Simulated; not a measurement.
B₂H₆OSi (SMILES BO[SiH2]B)

```xyz
10

B    -1.5619    1.3452    0.6432
O    -0.2923    1.0257    0.3369
Si    0.3596   -0.1107   -0.6915
B     1.5546   -1.4162    0.2415
H    -2.4751    0.7531    0.1263
H    -1.7484    2.2239    1.4378
H    -0.7472   -0.8405   -1.3786
H     1.1392    0.6340   -1.7193
H     2.1080   -2.2506   -0.4139
H     1.7466   -1.4152    1.4204
```

Geometry: PBE0-D4/def2-TZVP.

Level of theory: RKS PBE0-D4/def2-TZVPP.

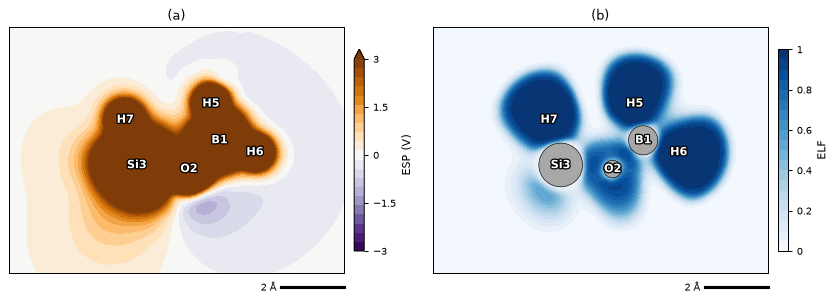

Figure 1. (a) molecular electrostatic potential; (b) electron localisation function on the plane of atoms O2, B1 and H6. Grey discs cover the atomic cores in the ELF map.

### Describe what can be read from this map.

The section cuts through B, O, Si and H sites. B–O (1.34 Å): the ELF peaks at about 0.90 between the atoms (a short, strongly polar bond). Si–O (1.67 Å): the ELF peaks at about 0.85 between the atoms: a shared but strongly polarised pair. B–H (1.20 Å): the ELF climbs to about 1 towards the hydrogen, as it does in any bond to H: a covalent bond by its length. Si–H (1.49 Å): the ELF climbs to about 1 towards the hydrogen. The ELF also peaks beside O2, away from the bonds: lone-pair regions. In this plane, outside the dense part of the molecule, the potential is most negative (−1.2 V) near O2.

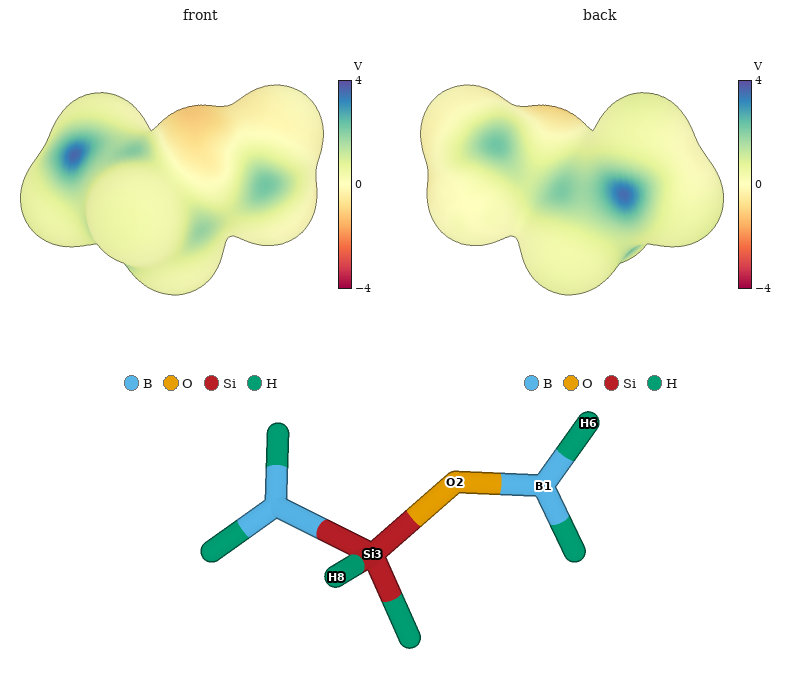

Figure 2. The electrostatic potential painted on the density surface at 0.004 e/bohr³, seen from the front and from behind; the colour scale runs from red (negative) to blue (positive). The bare structure is drawn below in the same view.

### Describe the electrostatic potential map.

The most negative region (about −1.1 V, or −25 kcal/mol for a unit charge) lies over O2, the most positive (about +3.4 V, or +78 kcal/mol for a unit charge) over B4. O2 is a likely acceptor of a hydrogen bond.

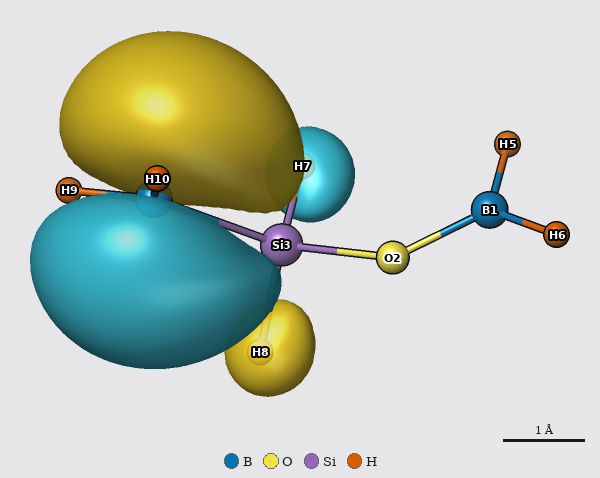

Figure 3. The LUMO at ±0.1 Å⁻³ᐟ² (yellow and cyan are the two phases), seen from one side.

### Describe this orbital and give its energy.

By Hirshfeld shares it lies mainly on B4 (about 65 %), Si3 (about 15 %), H10 (about 5 %) and H9 (about 5 %). Its energy is −2.66 eV.

Time and hardware: the PBE0-D4/def2-TZVPP single point behind this (10 atoms in its input) took 3 s of wall time on 2 threads of Arm Neoverse V2. Launch command: `dft run in.yaml --threads 2 --pin off --events-out ev --progress --plain --max-ram 4352MiB`. The host was shared with other jobs. The program was a development build.
